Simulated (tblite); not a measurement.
## Geometry relaxation of C2H9ClOSi2

The run: geometry relaxation of C2H9ClOSi2, SMILES C[Si](O)(Cl)C[SiH3]. Method and program: GFN2-xTB geometry optimisation, gas phase (tblite 0.8.0).

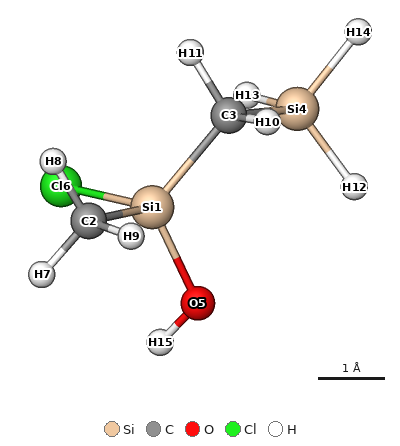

*The input geometry (ball-and-stick view, seen at a tilt; atoms are numbered from 1 in the order of the input).*

Input
```
{"job": {"kind": "relax", "xc": "GFN2-xTB", "basis": "xTB"}, "charge": 0, "multiplicity": 1}
Si     0.619328     0.007192    -0.393001
C      2.270748    -0.351033     0.375467
C     -0.728422    -0.300211     0.808322
Si    -2.332138     0.193254     0.083309
O      0.622873     1.543300    -1.084456
Cl     0.482635    -1.233556    -2.028016
H      3.077451    -0.194057    -0.344707
H      2.327774    -1.375527     0.738246
H      2.463999     0.299697     1.219332
H     -0.528117     0.210449     1.734588
H     -0.752869    -1.402548     1.062244
H     -2.393949     1.649688    -0.168933
H     -2.662927    -0.542873    -1.136164
H     -3.423257    -0.096037     1.081588
H      1.004189     1.596144    -1.958998
```

The first line tells a small driver script what to run in tblite; the rest is the geometry in Å.

Launch command:
```bash
OMP_NUM_THREADS=1 python <driver script> task.json out
```

What the program printed
```
step      E/eV     max force
  0    -571.82022    2.546
  1    -571.99602    0.945
  2    -572.02034    0.428
  3    -572.03426    0.369
  4    -572.05160    0.446
  5    -572.06823    0.400
  6    -572.08048    0.278
  7    -572.08847    0.200
  8    -572.09445    0.234
  9    -572.10095    0.259
 10    -572.10768    0.201
 11    -572.11197    0.127
 12    -572.11435    0.114
 13    -572.11657    0.123
 14    -572.11909    0.124
 15    -572.12140    0.106
 16    -572.12308    0.097
 17    -572.12422    0.078
 18    -572.12510    0.083
 19    -572.12580    0.056
 20    -572.12640    0.060
 21    -572.12702    0.063
 22    -572.12771    0.085
 23    -572.12838    0.079
 24    -572.12889    0.054
 25    -572.12929    0.062
 26    -572.12963    0.067
 27    -572.12993    0.050
 28    -572.13017    0.040
 29    -572.13034    0.045
 30    -572.13050    0.047
 31    -572.13068    0.044
 32    -572.13087    0.040
 33    -572.13105    0.039
 34    -572.13126    0.057
 35    -572.13149    0.067
 36    -572.13173    0.058
 37    -572.13195    0.037
 38    -572.13214    0.029
 39    -572.13230    0.039
 40    -572.13244    0.040
 41    -572.13258    0.031
 42    -572.13271    0.030
 43    -572.13286    0.038
 44    -572.13303    0.064
 45    -572.13326    0.062
 46    -572.13354    0.033
 47    -572.13363    0.027
 48    -572.13371    0.022
 49    -572.13378    0.025
 50    -572.13384    0.023
 51    -572.13389    0.019
 52    -572.13393    0.016
 53    -572.13396    0.014
 54    -572.13399    0.018
 55    -572.13403    0.017
 56    -572.13404    0.009
 57    -572.13406    0.016
 58    -572.13407    0.009
 59    -572.13408    0.009
 60    -572.13409    0.012
 61    -572.13410    0.010
 62    -572.13410    0.006
```

Trajectory as extended XYZ (Å, eV, eV/Å), 15 of the 32 frames kept, from step=0 to step=62
```
15
Properties=species:S:1:pos:R:3:forces:R:3 step=0 energy=-571.82022
Si    0.6193    0.0072   -0.3930    0.7730   1.1490  -1.9170
C     2.2707   -0.3510    0.3755    0.9440  -0.1560   0.2420
C    -0.7284   -0.3002    0.8083    0.2280  -1.6770   1.0980
Si   -2.3321    0.1933    0.0833   -2.4340   0.7400  -0.0910
O     0.6229    1.5433   -1.0845   -0.1480  -1.1410   0.6470
Cl    0.4826   -1.2336   -2.0280   -0.0930  -0.0490   0.0800
H     3.0775   -0.1941   -0.3447   -0.0670  -0.1260   0.1850
H     2.3278   -1.3755    0.7382    0.0920   0.0820  -0.0740
H     2.4640    0.2997    1.2193    0.0560   0.0580   0.0820
H    -0.5281    0.2104    1.7346    0.0020   0.1870   0.3060
H    -0.7529   -1.4025    1.0622    0.0670   1.0500  -0.2320
H    -2.3939    1.6497   -0.1689    0.1040  -0.2910   0.0030
H    -2.6629   -0.5429   -1.1362    0.0950  -0.0110  -0.0130
H    -3.4233   -0.0960    1.0816    0.4270   0.0560  -0.3390
H     1.0042    1.5961   -1.9590   -0.0450   0.1280   0.0240
15
Properties=species:S:1:pos:R:3:forces:R:3 step=4 energy=-572.05160
Si    0.6511    0.0105   -0.4413   -0.0730  -0.1710   0.1920
C     2.3069   -0.3512    0.3838    0.0810  -0.0150  -0.0240
C    -0.7361   -0.3129    0.8079   -0.0550   0.0660  -0.0380
Si   -2.4215    0.2134    0.0918    0.3110  -0.0530  -0.1050
O     0.6152    1.5112   -1.0746   -0.0830  -0.0300   0.0700
Cl    0.4732   -1.2477   -2.0353   -0.0420  -0.1400  -0.0890
H     3.1031   -0.2049   -0.3369    0.2220  -0.0470   0.1060
H     2.3408   -1.3769    0.7356    0.1290   0.0270   0.0200
H     2.4747    0.3061    1.2303    0.0830  -0.0270  -0.0230
H    -0.5302    0.2135    1.7456   -0.0650  -0.0450  -0.2340
H    -0.7464   -1.3799    1.0592   -0.0190   0.2190  -0.0930
H    -2.3891    1.6465   -0.1731   -0.0470   0.0760  -0.0330
H    -2.6607   -0.5425   -1.1399   -0.0570   0.0380   0.0230
H    -3.4263   -0.0982    1.0812   -0.3530  -0.0800   0.2590
H     0.9926    1.6167   -1.9455   -0.0310   0.1820  -0.0320
15
Properties=species:S:1:pos:R:3:forces:R:3 step=8 energy=-572.09445
Si    0.6665   -0.0216   -0.4438    0.0860   0.0120  -0.1090
C     2.3421   -0.3538    0.3825   -0.0050  -0.0560  -0.0340
C    -0.7486   -0.2934    0.7819    0.0680  -0.0260  -0.0400
Si   -2.4461    0.2163    0.0994   -0.0660   0.0140   0.0620
O     0.5972    1.4839   -1.0655   -0.0410   0.0110   0.0260
Cl    0.4591   -1.2833   -2.0515    0.0280  -0.0060   0.1160
H     3.1672   -0.2206   -0.3113    0.0230   0.0220   0.0360
H     2.3790   -1.3765    0.7410    0.0930  -0.0270   0.0650
H     2.4998    0.3051    1.2323    0.0150  -0.0330  -0.0740
H    -0.5426    0.2185    1.7175    0.0150   0.1830  -0.0160
H    -0.7501   -1.3480    1.0431   -0.1070  -0.1640  -0.0260
H    -2.3978    1.6548   -0.1810   -0.1080  -0.0690   0.0380
H    -2.6734   -0.5354   -1.1388   -0.1010   0.0310   0.0590
H    -3.4765   -0.1080    1.1095    0.1370   0.0700  -0.1760
H     0.9715    1.6658   -1.9264   -0.0370   0.0390   0.0720
15
Properties=species:S:1:pos:R:3:forces:R:3 step=14 energy=-572.11909
Si    0.6923   -0.0425   -0.4558   -0.0590   0.0400   0.0860
C     2.3729   -0.3717    0.3780   -0.0390   0.0230  -0.0220
C    -0.7438   -0.2942    0.7608    0.0380  -0.0350  -0.0070
Si   -2.4513    0.2210    0.0973    0.0920  -0.0040  -0.0390
O     0.5735    1.4749   -1.0466    0.0340  -0.0860   0.0280
Cl    0.4641   -1.3172   -2.0339    0.0490  -0.0410  -0.0170
H     3.2104   -0.2271   -0.3002   -0.0420  -0.0200  -0.0020
H     2.4280   -1.3879    0.7592    0.0220   0.0460  -0.0240
H     2.5121    0.3027    1.2186    0.0140  -0.0210  -0.0210
H    -0.5405    0.2579    1.6793    0.0080  -0.0630  -0.0580
H    -0.7791   -1.3525    1.0329    0.0150   0.1190   0.0310
H    -2.4426    1.6535   -0.1730   -0.0400   0.0870  -0.0070
H    -2.7212   -0.5264   -1.1266   -0.0640  -0.0370  -0.0790
H    -3.4767   -0.0971    1.0920   -0.0170  -0.0120   0.0640
H     0.9492    1.7105   -1.8932   -0.0130   0.0070   0.0660
15
Properties=species:S:1:pos:R:3:forces:R:3 step=18 energy=-572.12510
Si    0.6978   -0.0525   -0.4511   -0.0070  -0.0650  -0.0520
C     2.3801   -0.3739    0.3762   -0.0190   0.0030  -0.0090
C    -0.7425   -0.2948    0.7504   -0.0430   0.0290   0.0070
Si   -2.4483    0.2252    0.0828   -0.0570   0.0070   0.0010
O     0.5693    1.4642   -1.0308   -0.0030   0.0070   0.0230
Cl    0.4796   -1.3365   -2.0275    0.0500  -0.0030   0.0010
H     3.2133   -0.2324   -0.3067   -0.0210   0.0220  -0.0100
H     2.4464   -1.3875    0.7597   -0.0080   0.0070  -0.0020
H     2.5166    0.3032    1.2142    0.0440  -0.0040  -0.0130
H    -0.5336    0.2610    1.6617   -0.0190   0.0390   0.0340
H    -0.7844   -1.3426    1.0427   -0.0010  -0.0400   0.0060
H    -2.4682    1.6670   -0.1696    0.0070  -0.0350  -0.0200
H    -2.7525   -0.5293   -1.1359    0.0080   0.0400   0.0080
H    -3.4677   -0.0932    1.0924    0.0460  -0.0030   0.0060
H     0.9415    1.7260   -1.8697    0.0220  -0.0050   0.0200
15
Properties=species:S:1:pos:R:3:forces:R:3 step=22 energy=-572.12771
Si    0.6939   -0.0653   -0.4543   -0.0030   0.0560   0.0640
C     2.3780   -0.3736    0.3731    0.0310  -0.0100   0.0060
C    -0.7493   -0.2926    0.7497    0.0220  -0.0330   0.0090
Si   -2.4544    0.2276    0.0774    0.0390  -0.0140   0.0290
O     0.5682    1.4579   -1.0193   -0.0200  -0.0090  -0.0140
Cl    0.5003   -1.3473   -2.0282    0.0210  -0.0240  -0.0340
H     3.2067   -0.2292   -0.3141   -0.0060   0.0020  -0.0410
H     2.4511   -1.3853    0.7584   -0.0020  -0.0240  -0.0010
H     2.5281    0.3029    1.2088   -0.0190   0.0200  -0.0040
H    -0.5368    0.2687    1.6594   -0.0350   0.0060  -0.0370
H    -0.7872   -1.3413    1.0484   -0.0340   0.0280  -0.0020
H    -2.4768    1.6672   -0.1748    0.0080   0.0040  -0.0260
H    -2.7640   -0.5217   -1.1412    0.0060   0.0170  -0.0090
H    -3.4550   -0.0939    1.0985   -0.0320  -0.0160   0.0400
H     0.9447    1.7299   -1.8529    0.0250  -0.0030   0.0190
15
Properties=species:S:1:pos:R:3:forces:R:3 step=26 energy=-572.12963
Si    0.6936   -0.0698   -0.4494    0.0170  -0.0220  -0.0280
C     2.3822   -0.3754    0.3712   -0.0080   0.0070  -0.0100
C    -0.7524   -0.2943    0.7486   -0.0100   0.0100  -0.0170
Si   -2.4564    0.2273    0.0793   -0.0300   0.0060  -0.0060
O     0.5610    1.4525   -1.0128   -0.0270   0.0010  -0.0140
Cl    0.5211   -1.3582   -2.0315    0.0110   0.0450   0.0480
H     3.2019   -0.2273   -0.3268   -0.0020  -0.0240  -0.0030
H     2.4567   -1.3875    0.7572    0.0220   0.0160  -0.0120
H     2.5348    0.3059    1.2030   -0.0060  -0.0050  -0.0060
H    -0.5467    0.2781    1.6518    0.0000  -0.0080   0.0090
H    -0.7971   -1.3389    1.0531   -0.0090  -0.0160   0.0250
H    -2.4819    1.6658   -0.1839    0.0100  -0.0070   0.0040
H    -2.7717   -0.5110   -1.1451    0.0050  -0.0040   0.0090
H    -3.4509   -0.0970    1.1098   -0.0020   0.0030  -0.0080
H     0.9531    1.7335   -1.8358    0.0310  -0.0010   0.0070
15
Properties=species:S:1:pos:R:3:forces:R:3 step=32 energy=-572.13087
Si    0.6902   -0.0724   -0.4467    0.0210   0.0190   0.0130
C     2.3836   -0.3744    0.3665   -0.0010   0.0000  -0.0010
C    -0.7596   -0.2957    0.7479    0.0270  -0.0040   0.0100
Si   -2.4626    0.2278    0.0783    0.0050  -0.0040   0.0050
O     0.5469    1.4480   -1.0155   -0.0050  -0.0100  -0.0100
Cl    0.5377   -1.3561   -2.0254   -0.0140  -0.0260  -0.0260
H     3.1995   -0.2320   -0.3378   -0.0120   0.0130   0.0050
H     2.4665   -1.3855    0.7534   -0.0120   0.0070  -0.0010
H     2.5390    0.3080    1.1967    0.0140   0.0000  -0.0150
H    -0.5528    0.2802    1.6486   -0.0050   0.0050   0.0150
H    -0.8055   -1.3382    1.0622   -0.0030  -0.0020  -0.0080
H    -2.4817    1.6646   -0.1873    0.0000   0.0170   0.0070
H    -2.7763   -0.5084   -1.1459   -0.0090  -0.0230  -0.0100
H    -3.4504   -0.0975    1.1138   -0.0220   0.0050  -0.0060
H     0.9727    1.7354   -1.8200    0.0160  -0.0010   0.0250
15
Properties=species:S:1:pos:R:3:forces:R:3 step=36 energy=-572.13173
Si    0.6884   -0.0727   -0.4435    0.0020  -0.0440  -0.0380
C     2.3860   -0.3732    0.3621    0.0030   0.0110   0.0040
C    -0.7622   -0.2958    0.7512    0.0030   0.0110  -0.0160
Si   -2.4661    0.2274    0.0767    0.0120   0.0000  -0.0010
O     0.5321    1.4426   -1.0218    0.0090  -0.0060   0.0100
Cl    0.5426   -1.3609   -2.0269   -0.0140   0.0100   0.0330
H     3.1998   -0.2320   -0.3441   -0.0090   0.0080  -0.0250
H     2.4718   -1.3827    0.7515   -0.0200  -0.0010  -0.0020
H     2.5485    0.3108    1.1889    0.0000   0.0160   0.0130
H    -0.5571    0.2822    1.6514   -0.0070  -0.0110   0.0030
H    -0.8109   -1.3382    1.0651    0.0080   0.0040  -0.0030
H    -2.4811    1.6667   -0.1849   -0.0030  -0.0200   0.0010
H    -2.7820   -0.5150   -1.1458    0.0070   0.0090   0.0220
H    -3.4584   -0.0946    1.1106   -0.0030   0.0070  -0.0160
H     0.9957    1.7391   -1.8016    0.0130   0.0070   0.0140
15
Properties=species:S:1:pos:R:3:forces:R:3 step=40 energy=-572.13244
Si    0.6872   -0.0780   -0.4454   -0.0050   0.0250   0.0300
C     2.3869   -0.3697    0.3594   -0.0070   0.0030  -0.0070
C    -0.7624   -0.2951    0.7518   -0.0070  -0.0140   0.0010
Si   -2.4654    0.2269    0.0758   -0.0060   0.0000   0.0100
O     0.5255    1.4366   -1.0243    0.0200   0.0000  -0.0020
Cl    0.5427   -1.3649   -2.0238   -0.0170  -0.0280  -0.0030
H     3.1954   -0.2296   -0.3538   -0.0050  -0.0070   0.0020
H     2.4699   -1.3797    0.7492    0.0100   0.0140  -0.0020
H     2.5548    0.3157    1.1847   -0.0140  -0.0010  -0.0120
H    -0.5609    0.2810    1.6543    0.0110  -0.0020  -0.0170
H    -0.8123   -1.3373    1.0663    0.0050  -0.0060  -0.0060
H    -2.4813    1.6653   -0.1832    0.0010   0.0010  -0.0120
H    -2.7844   -0.5190   -1.1424    0.0120   0.0030   0.0000
H    -3.4638   -0.0907    1.1047    0.0000  -0.0010   0.0010
H     1.0153    1.7425   -1.7844    0.0030   0.0120   0.0160
15
Properties=species:S:1:pos:R:3:forces:R:3 step=44 energy=-572.13303
Si    0.6847   -0.0815   -0.4423   -0.0050  -0.0300  -0.0560
C     2.3885   -0.3659    0.3533   -0.0030  -0.0090   0.0020
C    -0.7665   -0.2975    0.7509    0.0070   0.0020   0.0090
Si   -2.4685    0.2268    0.0771   -0.0060   0.0020  -0.0170
O     0.5195    1.4295   -1.0258    0.0210   0.0480  -0.0210
Cl    0.5393   -1.3791   -2.0171   -0.0110   0.0060   0.0320
H     3.1927   -0.2305   -0.3652   -0.0020   0.0100  -0.0020
H     2.4758   -1.3732    0.7468    0.0060  -0.0160   0.0120
H     2.5593    0.3223    1.1752   -0.0040   0.0140  -0.0070
H    -0.5628    0.2813    1.6501    0.0080   0.0040   0.0220
H    -0.8150   -1.3385    1.0666   -0.0040  -0.0230   0.0050
H    -2.4829    1.6639   -0.1859    0.0040   0.0140  -0.0100
H    -2.7859   -0.5214   -1.1385    0.0050  -0.0090  -0.0250
H    -3.4721   -0.0867    1.1003   -0.0050  -0.0060   0.0280
H     1.0413    1.7545   -1.7567   -0.0110  -0.0070   0.0280
15
Properties=species:S:1:pos:R:3:forces:R:3 step=48 energy=-572.13371
Si    0.6803   -0.0836   -0.4461    0.0030   0.0100   0.0150
C     2.3855   -0.3636    0.3493   -0.0010  -0.0070  -0.0040
C    -0.7675   -0.3004    0.7526    0.0010   0.0080  -0.0030
Si   -2.4699    0.2263    0.0770    0.0050  -0.0070  -0.0010
O     0.5218    1.4311   -1.0252   -0.0070  -0.0060   0.0050
Cl    0.5287   -1.3898   -2.0078   -0.0120  -0.0040  -0.0090
H     3.1865   -0.2286   -0.3731    0.0040   0.0030   0.0060
H     2.4770   -1.3693    0.7468    0.0030   0.0000   0.0070
H     2.5575    0.3297    1.1672   -0.0070   0.0010  -0.0140
H    -0.5604    0.2785    1.6517   -0.0040  -0.0140   0.0060
H    -0.8142   -1.3435    1.0661   -0.0100   0.0200   0.0000
H    -2.4810    1.6639   -0.1908    0.0030  -0.0130  -0.0020
H    -2.7811   -0.5249   -1.1397    0.0000   0.0030  -0.0040
H    -3.4769   -0.0847    1.1003    0.0190   0.0020   0.0000
H     1.0609    1.7627   -1.7395    0.0040   0.0030  -0.0010
15
Properties=species:S:1:pos:R:3:forces:R:3 step=54 energy=-572.13399
Si    0.6798   -0.0846   -0.4459   -0.0160  -0.0060  -0.0030
C     2.3855   -0.3640    0.3465    0.0030   0.0040   0.0020
C    -0.7677   -0.2991    0.7531    0.0010  -0.0080   0.0060
Si   -2.4694    0.2249    0.0750    0.0130   0.0020   0.0020
O     0.5206    1.4300   -1.0249    0.0000  -0.0060   0.0010
Cl    0.5204   -1.3942   -2.0055   -0.0060   0.0090   0.0020
H     3.1863   -0.2283   -0.3755    0.0080  -0.0040  -0.0070
H     2.4798   -1.3672    0.7489    0.0000  -0.0030   0.0020
H     2.5549    0.3339    1.1603    0.0020   0.0080   0.0100
H    -0.5614    0.2754    1.6551   -0.0050   0.0030  -0.0050
H    -0.8179   -1.3419    1.0656    0.0000  -0.0010  -0.0040
H    -2.4799    1.6611   -0.1942    0.0000   0.0090  -0.0060
H    -2.7803   -0.5256   -1.1420   -0.0020  -0.0030  -0.0030
H    -3.4728   -0.0838    1.1014    0.0020  -0.0040   0.0030
H     1.0694    1.7673   -1.7292   -0.0010   0.0000   0.0010
15
Properties=species:S:1:pos:R:3:forces:R:3 step=58 energy=-572.13407
Si    0.6787   -0.0859   -0.4457    0.0090   0.0000   0.0020
C     2.3860   -0.3631    0.3457   -0.0010  -0.0010   0.0020
C    -0.7678   -0.2997    0.7541   -0.0010  -0.0010  -0.0040
Si   -2.4682    0.2250    0.0742   -0.0050   0.0040  -0.0030
O     0.5199    1.4284   -1.0251   -0.0070   0.0020   0.0050
Cl    0.5160   -1.3942   -2.0050   -0.0040   0.0010  -0.0040
H     3.1871   -0.2293   -0.3770   -0.0050   0.0010   0.0040
H     2.4808   -1.3659    0.7497   -0.0010   0.0030   0.0030
H     2.5545    0.3363    1.1590    0.0060  -0.0010  -0.0050
H    -0.5626    0.2753    1.6558    0.0000  -0.0020  -0.0020
H    -0.8192   -1.3427    1.0650    0.0020  -0.0050   0.0050
H    -2.4795    1.6614   -0.1965    0.0010   0.0000  -0.0030
H    -2.7802   -0.5263   -1.1425    0.0010   0.0010   0.0050
H    -3.4706   -0.0842    1.1018    0.0040   0.0000  -0.0020
H     1.0725    1.7688   -1.7247    0.0020  -0.0010  -0.0030
15
Properties=species:S:1:pos:R:3:forces:R:3 step=62 energy=-572.13410
Si    0.6792   -0.0860   -0.4455   -0.0030   0.0020  -0.0010
C     2.3859   -0.3631    0.3463    0.0000   0.0000   0.0000
C    -0.7676   -0.3004    0.7539    0.0000  -0.0010   0.0000
Si   -2.4674    0.2257    0.0736    0.0010  -0.0020   0.0010
O     0.5197    1.4287   -1.0241    0.0020   0.0020  -0.0010
Cl    0.5127   -1.3925   -2.0061    0.0010   0.0020  -0.0010
H     3.1870   -0.2296   -0.3760    0.0010  -0.0020  -0.0020
H     2.4801   -1.3655    0.7510    0.0000   0.0000   0.0030
H     2.5547    0.3369    1.1588    0.0020   0.0010   0.0000
H    -0.5628    0.2745    1.6558    0.0010  -0.0020  -0.0020
H    -0.8188   -1.3435    1.0653    0.0000   0.0020   0.0000
H    -2.4789    1.6620   -0.1983    0.0010  -0.0010  -0.0010
H    -2.7795   -0.5263   -1.1423   -0.0010  -0.0010  -0.0010
H    -3.4681   -0.0848    1.1021   -0.0030   0.0020   0.0000
H     1.0710    1.7679   -1.7257   -0.0040  -0.0020   0.0040
```

Results in brief

```json
{"quantity": "outcome", "value": "converged"}
{"quantity": "total energy", "value": "−572.1341 eV"}
{"quantity": "hardware", "value": "1 CPU thread, shared host"}
{"quantity": "wall time", "value": "2.5 s"}
{"quantity": "peak memory", "value": "0.18 GiB"}
```

Hardware: one thread of Arm Neoverse V2. The machine was shared with other jobs.
